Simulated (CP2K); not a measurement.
**[SiCl3]+ (SMILES Cl[Si+](Cl)Cl) at PM6**

What is the vertical singlet–triplet gap of [SiCl3]+ at PM6? 

Program for the calculation: CP2K 2026.2.

4 further runs of the same task are left out: 1 that didn't finish, 3 set aside as unsound or not needed. Runs told in other sessions of the task aren't counted.

**1. The system as given**

[SiCl3]+ has 4 atoms, charge +1, and is taken as a singlet. As SMILES, `Cl[Si+](Cl)Cl`. The coordinates come from a PBE0-D4/def2-TZVP relaxation.

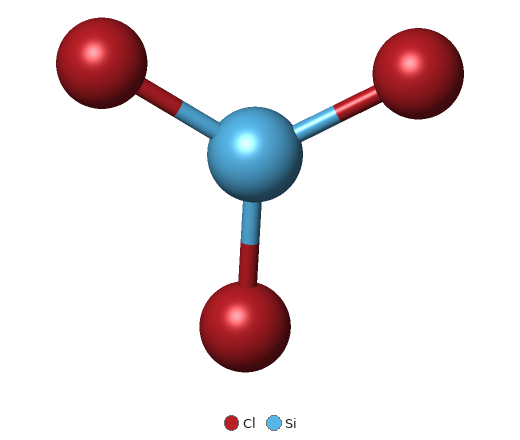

Viewed from a chosen angle; chlorine red, silicon blue.

**2. The energy at PM6**

molecule.inp reads:

```
&GLOBAL
  PROJECT_NAME molecule
  RUN_TYPE ENERGY
  PRINT_LEVEL MEDIUM
&END GLOBAL

&FORCE_EVAL
  METHOD QS
  &DFT
    CHARGE 1
    &QS
      METHOD PM6
      EPS_DEFAULT 1.0E-10
      &SE
        &COULOMB
          CUTOFF [angstrom] 50
          RC_RANGE [angstrom] 0
        &END COULOMB
        &EXCHANGE
          CUTOFF [angstrom] 50
          RC_RANGE [angstrom] 0
        &END EXCHANGE
      &END SE
    &END QS
    &POISSON
      PERIODIC NONE
      POISSON_SOLVER ANALYTIC
    &END POISSON
    &SCF
      SCF_GUESS ATOMIC
      EPS_SCF 1.0E-06
      MAX_SCF 100
      ADDED_MOS 2
      &DIAGONALIZATION
        ALGORITHM STANDARD
      &END DIAGONALIZATION
      &MIXING
        METHOD DIRECT_P_MIXING
        ALPHA 0.4
      &END MIXING
    &END SCF
    &PRINT
      &MOMENTS
        PERIODIC F
        REFERENCE COM
        MAX_MOMENT 1
      &END MOMENTS
      &MO ON
        ENERGIES T
        OCCUPATION_NUMBERS T
        NDIGITS 6
        &EACH
          QS_SCF 0
        &END EACH
        ADD_LAST NUMERIC
      &END MO
      &HIRSHFELD OFF
      &END HIRSHFELD
    &END PRINT
  &END DFT
  &SUBSYS
    &CELL
      ABC 19.3 18 18.4
      PERIODIC NONE
    &END CELL
    &COORD
      Cl     7.986000     8.066500    10.415600
      Si     9.542000     8.688700     9.424600
      Cl    11.314000     8.019200     9.874200
      Cl     9.326000     9.980800     7.984400
    &END COORD
  &END SUBSYS
&END FORCE_EVAL
```

The run is started by

```console
$ OMP_NUM_THREADS=1 cp2k.psmp molecule.inp > molecule.out
```

The log of the run:

```text
CP2K| version string:                                       CP2K version 2026.2
[...]
 GLOBAL| Method name                                                        CP2K
[...]
 GLOBAL| Run type                                                         ENERGY
[...]
                             - Atoms:                                          4
[...]
                             - Spherical basis functions:                     36
[...]
 Number of electrons:                                                         24
[...]
     1 P_Mix/Diag. 0.40E+00    0.0     0.73607451       -29.6613805613 -2.97E+01
[...]
    15 DIIS/Diag.  0.12E-06    0.0     0.00000029       -30.5605577091 -7.47E-12
  *** SCF run converged in    15 steps ***
  Core-core repulsion energy [eV]:                           1032.50377529297771
  Core Hamiltonian energy [eV]:                             -1289.88837083909448
  Two-electron integral energy [eV]:                        -1148.42094229460713
  Electronic energy [eV]:                                   -1864.09884198639816
  Total energy [eV]:                                         -831.59506669342034
  Atomic reference energy [eV]:                               835.62800623300393
  Heat of formation [kcal/mol]:                                93.00180252423817
[...]
 SE_DIPOLE| Moment [Debye]          0.00001810       0.00080014       0.00078416
 SE_DIPOLE| Derivative [a.u.]       0.00000000       0.00000000       0.00000000
 ENERGY| Total FORCE_EVAL ( QS ) energy [hartree]            -30.560557709124240
[...]
```

Wall time 0.24 s (1 thread of Arm Neoverse V2, shared host).

**3. The triplet at the same level**

gas.inp reads:

```
&GLOBAL
 PROJECT gas
 RUN_TYPE ENERGY
 PRINT_LEVEL MEDIUM
&END GLOBAL

&FORCE_EVAL
 METHOD QS
 &DFT
  CHARGE 1
  MULTIPLICITY 3
  UNRESTRICTED_KOHN_SHAM T
  &QS
   METHOD PM6
   EPS_DEFAULT 1.0E-10
   &SE
    &COULOMB
     CUTOFF [angstrom] 50
     RC_RANGE [angstrom] 0
    &END COULOMB
    &EXCHANGE
     CUTOFF [angstrom] 50
     RC_RANGE [angstrom] 0
    &END EXCHANGE
   &END SE
  &END QS
  &POISSON
   PERIODIC NONE
   POISSON_SOLVER ANALYTIC
  &END POISSON
  &SCF
   SCF_GUESS ATOMIC
   EPS_SCF 1.0E-06
   MAX_SCF 100
   ADDED_MOS 2
   &DIAGONALIZATION
    ALGORITHM STANDARD
   &END DIAGONALIZATION
   &MIXING
    METHOD DIRECT_P_MIXING
    ALPHA 0.4
   &END MIXING
  &END SCF
  &PRINT
   &MOMENTS
    PERIODIC F
    REFERENCE COM
    MAX_MOMENT 1
   &END MOMENTS
   &MO ON
    ENERGIES T
    OCCUPATION_NUMBERS T
    NDIGITS 6
    &EACH
     QS_SCF 0
    &END EACH
    ADD_LAST NUMERIC
   &END MO
   &HIRSHFELD OFF
   &END HIRSHFELD
  &END PRINT
 &END DFT
 &SUBSYS
  &CELL
   ABC 19.3 18 18.4
   PERIODIC NONE
  &END CELL
  &COORD
   Cl     7.986000     8.066500    10.415600
   Si     9.542000     8.688700     9.424600
   Cl    11.314000     8.019200     9.874200
   Cl     9.326000     9.980800     7.984400
  &END COORD
 &END SUBSYS
&END FORCE_EVAL
```

The run is started by

```console
$ OMP_NUM_THREADS=1 cp2k.psmp gas.inp > gas.out
```

The log of the run:

```text
CP2K| version string:                                       CP2K version 2026.2
[...]
 GLOBAL| Method name                                                        CP2K
[...]
 GLOBAL| Run type                                                         ENERGY
[...]
                             - Atoms:                                          4
[...]
                             - Spherical basis functions:                     36
[...]
 Number of electrons:                                                         13
[...]
     1 P_Mix/Diag. 0.40E+00    0.0     0.51006717       -29.6613805613 -2.97E+01
[...]
    17 DIIS/Diag.  0.18E-06    0.0     0.00000077       -30.4184348111 -2.91E-11
  *** SCF run converged in    17 steps ***
  Core-core repulsion energy [eV]:                           1032.50377529297771
  Core Hamiltonian energy [eV]:                             -1272.02782531629055
  Two-electron integral energy [eV]:                        -1176.40731187431516
  Electronic energy [eV]:                                   -1860.23148125344801
  Total energy [eV]:                                         -827.72770596047042
  Atomic reference energy [eV]:                               835.62800623300393
  Heat of formation [kcal/mol]:                               182.18526675562885
[...]
 SE_DIPOLE| Moment [Debye]          0.00049944       0.00033250      -0.00006911
 SE_DIPOLE| Derivative [a.u.]       0.00000000       0.00000000       0.00000000
 ENERGY| Total FORCE_EVAL ( QS ) energy [hartree]            -30.418434811099772
[...]
```

Run time: 0.26 s. Hardware: 1 thread of Arm Neoverse V2, shared host.

**4. Results**

At PM6:

```
                                        quantity           value
                           singlet: total energy    -30.56056 Eh
                            singlet: HOMO energy       -16.45 eV
                            singlet: LUMO energy        -7.36 eV
                          singlet: HOMO–LUMO gap         9.09 eV
                      singlet: heat of formation   93.0 kcal/mol
                           triplet: total energy    -30.41843 Eh
     triplet: HOMO energy (highest over α and β)       -12.56 eV
      triplet: LUMO energy (lowest over α and β)       -11.21 eV
                      triplet: heat of formation  182.2 kcal/mol
vertical energy of the triplet above the singlet        3.867 eV
```

At this shape the triplet lies 3.87 eV (373 kJ/mol) above the singlet.
